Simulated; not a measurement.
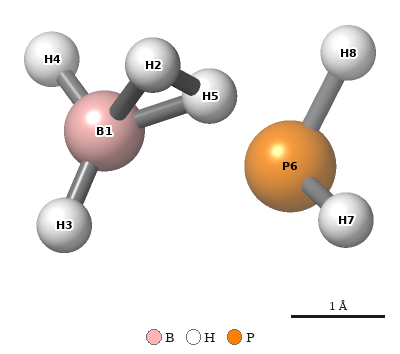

Starting structure of BPH₆. Style: ball-and-stick. Shown at a tilt.

The reaction that was planned forms B1–P6, H2–H5 and breaks B1–H2, H5–P6 (atoms numbered from 1 in input order).

The calculation used an electronic-structure code, RKS PBE0-D4/def2-SVP.

Input
```yaml
crystal:
  periodic: [false, false, false]
  atoms:
    - {symbol: B, position_ang: [-0.763000, -0.333700, -0.539000]}
    - {symbol: H, position_ang: [-0.079800, -1.430100, 0.247700]}
    - {symbol: H, position_ang: [-0.504700, -0.503500, -1.663900]}
    - {symbol: H, position_ang: [-1.840400, -0.197000, -0.114900]}
    - {symbol: H, position_ang: [0.213300, -0.493600, 0.324600]}
    - {symbol: P, position_ang: [0.549900, 1.298900, 0.222000]}
    - {symbol: H, position_ang: [1.788600, 0.708700, -0.053900]}
    - {symbol: H, position_ang: [0.636100, 0.950300, 1.577300]}
basis:
  gaussian: {orbitals: def2-SVP}
hamiltonian: {xc: pbe0, dispersion: d4}
relax: {f_tol: 0.08, max_steps: 120, escape_saddle: false, constraints: [{distance: [0, 5]}, {distance: [1, 4]}, {distance: [0, 1]}, {distance: [4, 5]}]}
```

Command:
```bash
dft run in.yaml --threads 2 --pin off --events-out ev --progress --plain --max-ram 4352MiB
```

What does the optimiser find from here?

The energy falls by 7.14 kJ/mol in 2 geometry steps. The largest force component left free by the constraints goes from 0.82 to 0.065 eV/Å. The atom that moves furthest after the best rigid fit is H4 (0.073 Å). By element the largest moves are H 0.073 Å, B 0.026 Å, P 0.010 Å. Near-neighbour distances that change, for instance: B1–H3 1.167 → 1.203 Å, B1–H5 1.313 → 1.346 Å, P6–H7 1.400 → 1.428 Å. Among the angles between lasting bonds that change: H3–B1–H4 124.9° → 129.9°, H4–B1–H5 117.5° → 114.5°, H3–B1–H5 116.9° → 114.2°. Cost: 3.5 s on 2 threads of Intel Xeon Platinum 8375C @ 2.90GHz, with other jobs on the host.

Final geometry:

```xyz
8

B    -0.7695   -0.3143   -0.5543
H    -0.0886   -1.4134    0.2305
H    -0.4783   -0.5345   -1.7001
H    -1.8518   -0.1916   -0.0429
H     0.2414   -0.4901    0.3165
P     0.5516    1.3073    0.2161
H     1.8089    0.6900   -0.0643
H     0.5864    0.9466    1.5984
```

After the run, drawn alike:

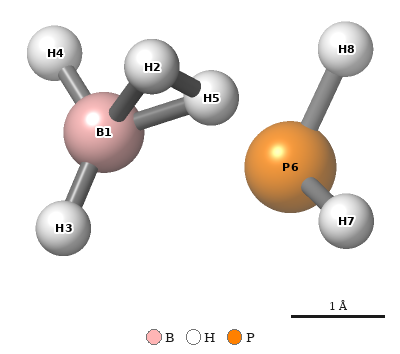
